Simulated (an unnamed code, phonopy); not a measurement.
# GaC (hypothetical): pressure against volume, fitted and tested on a withheld row

System: GaC (hypothetical), 1 Ga and 1 C in the cell, space group Pm-3m. From the study “GaC (hypothetical, Pm-3m): phonons against volume”.

Method: DFT PBEsol, scalar-relativistic, plane waves, PAW (unnamed code). Settings shared by all rows: cutoff 420 eV. Imaginary modes appear at V/V0 = 0.97, 0.985, 1, 1.015, 1.03 and 1.05, so too few stable volumes remain for a free-energy fit. In a metal soft modes also hang on the k-mesh and the smearing, which were not converged here.

The table, with one value held back:

| volume (Å³/atom) | pressure (GPa) |
| --- | --- |
| 10.331 | 4.73 |
| 10.491 | 2.26 |
| 10.65 | -0.01 |
| 10.81 | ? |
| 10.97 | -3.99 |
| 11.183 | -6.28 |

**Question.** Choose a law, fit it, and give the withheld pressure (volume = 10.81 Å³/atom).

**Law.** The bulk modulus is B = −dP/d ln V, and it changes with volume, so the pressure is fitted as a parabola in u = ln(V/10.81). In symbols, P = c0 + c1 u + c2 u², with pressure in GPa.

**Fit.** Least squares on 5 rows gives c0 = -2.0903, c1 = -134.964 and c2 = 341.545.

| volume (Å³/atom) | u | computed | fit | computed − fit |
| --- | --- | --- | --- | --- |
| 10.331 | -0.045323 | 4.73 | 4.728 | 0.002 |
| 10.491 | -0.029954 | 2.26 | 2.259 | 0.001 |
| 10.65 | -0.014912 | -0.01 | -0.002 | -0.008 |
| 10.97 | 0.014693 | -3.99 | -4.000 | 0.010 |
| 11.183 | 0.033923 | -6.28 | -6.276 | -0.004 |

At V = 10.81, where u = 0, the slope gives B = −dP/d ln V = 135 GPa. The fit crosses zero pressure at u = -0.0149, V = 10.65 Å³/atom.

**Prediction.** At volume = 10.81 Å³/atom, u = 0, so the law predicts -2.090 GPa. The computed value is -2.09 GPa, within one unit of its last digit of the prediction. The row lies between fitted rows, so this is an interpolation. The miss is of the size of the rounding of the printed values.

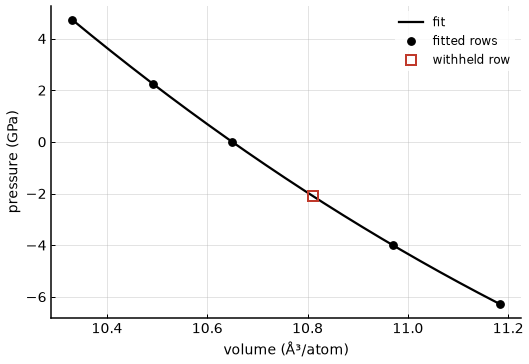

The rows, the fitted law and the withheld row.

Wall times in the study that this comes from, which may hold more runs than are used here (unnamed code, PBEsol, GaC, 2 atoms, cutoff 420 eV), all on 4 threads of Arm Neoverse V2, shared host:

| run | k-mesh | q-mesh | runs | wall time |
| --- | --- | --- | --- | --- |
| SCF | 6×6×6 | – | 1 | 0.33 s |
| cell relaxation | 6×6×6 | – | 1 | 2.2 s |
| cell relaxation | 16×16×16 | – | 2 | 2 to 2.9 s each |
| DFPT phonons | 16×16×16 | 4×4×4 | 6 | 3 to 3.4 min each |
| SCF | 16×16×16 | – | 5 | 0.69 to 0.71 s each |

[Hosts, paths, dates, database ids (printed as entryN), source tags and the programs' standing remarks are cut or masked in the printed files.]

[A step with changed settings may run another functional than the one named; its input shows which.]
